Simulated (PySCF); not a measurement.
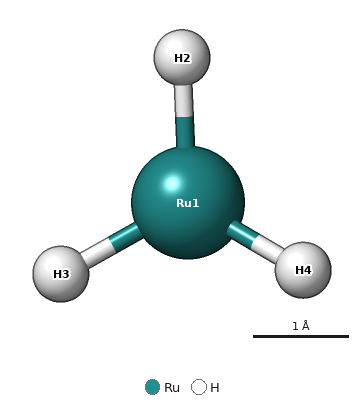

Figure 1. The input geometry (ball-and-stick view, seen at a tilt; atoms are numbered from 1 in the order of the input). Sticks mark near contacts. Bond lengths as drawn: H–Ru 1.54 Å.

**RuH$_{3}$ (charge +1): frequency calculation**

- system: RuH$_{3}$, charge +1
- method: RKS-based PBE0, Ru def2-TZVP with ECP28, H def2-TZVP; non-relativistic Hamiltonian with a scalar-relativistic core potential; density fitting (PySCF 2.14.0)

## The input
```python
from pyscf import gto, scf, dft
mol = gto.M(atom='''
Ru    -0.000000    -0.000000    -0.008249
H      1.509281     0.000000     0.281315
H     -0.754641     1.307076     0.281315
H     -0.754641    -1.307076     0.281315''',
    basis={'Ru': 'def2-TZVP', 'H': 'def2-TZVP'},
    ecp={'Ru': 'def2-TZVP'},
    charge=1, spin=0)
mf = dft.RKS(mol, xc='PBE0')
mf.grids.atom_grid = (75, 302)
aux = {'Ru': 'def2-universal-JKFIT', 'H': 'def2-universal-JKFIT'}
mf = mf.density_fit(auxbasis=aux)
mf.conv_tol = 1e-09
mf.diis_space = 10
mf.max_cycle = 60
mf.verbose = 4
mf.kernel()
```

The script is an equivalent of the set-up of the self-consistent field. The run itself was carried out by a driver, which started from the orbitals of the step before it where there was one and computed the further properties.

Run as:
```bash
OMP_NUM_THREADS=2 python axn.py task.json out
```

## Output
```
init E= -96.2433288061891
  HOMO = -0.553291079855026  LUMO = -0.415130571293086  gap/eV = 3.75954
cycle= 1 E= -96.2433288061834  delta_E= 5.66e-12  |g|= 6.21e-06  |ddm|= 4.93e-06
  HOMO = -0.553288704354633  LUMO = -0.41512869618143  gap/eV = 3.75953
Extra cycle  E= -96.2433288061529  delta_E= 3.05e-11  |g|= 1.4e-05  |ddm|= 1.03e-05
converged SCF energy = -96.2433288061529
```

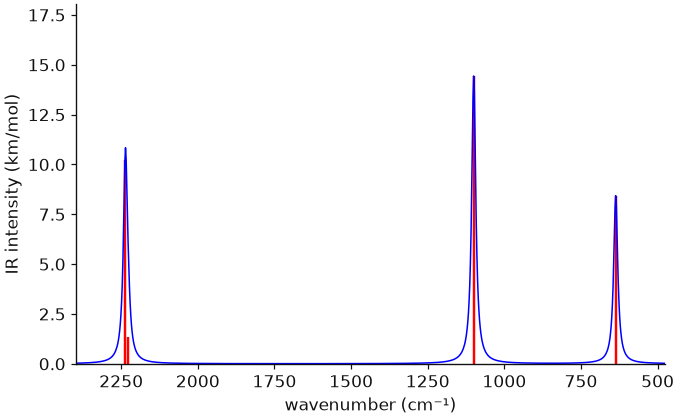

Figure 2. Harmonic infrared spectrum, unscaled: sticks (degenerate modes added up, dark ones marked on the axis) with a Lorentzian envelope of 16 cm⁻¹ full width, scaled to the tallest stick. 6 modes from 637 to 2236 cm⁻¹, none imaginary. The strongest line is at 1100 cm⁻¹ (14.4 km/mol). All modes, in cm⁻¹ (km/mol): 637 (8.4), 1100 (7.2), 1100 (7.2), 2227 (1.4), 2236 (5.1), 2236 (5.1).

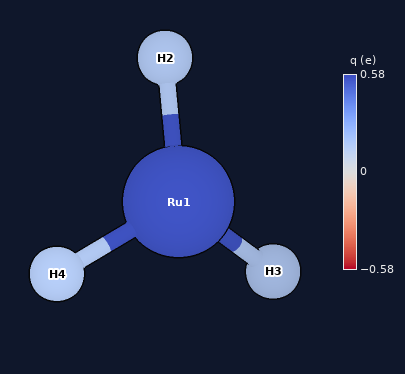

Figure 3. Mulliken charges, as the colour of each atom (ball-and-stick view, seen at an oblique angle; atoms are numbered from 1 in the order of the input). By element: Ru +0.55 and H +0.15 e.

## Summary

| quantity | value |
| --- | --- |
| outcome | converged |
| total energy | −96.243329 hartree |
| HOMO | −15.06 eV |
| LUMO | −11.30 eV |
| zero-point energy | 0.021725 hartree |
| wavenumbers, lowest and highest | 637 and 2236 cm⁻¹ |
| hardware | 2 threads of Arm Neoverse V1, 24 GiB of memory available, shared host |
| wall time | 48 s (CPU time 73 s) |
| peak memory | 0.74 GiB |
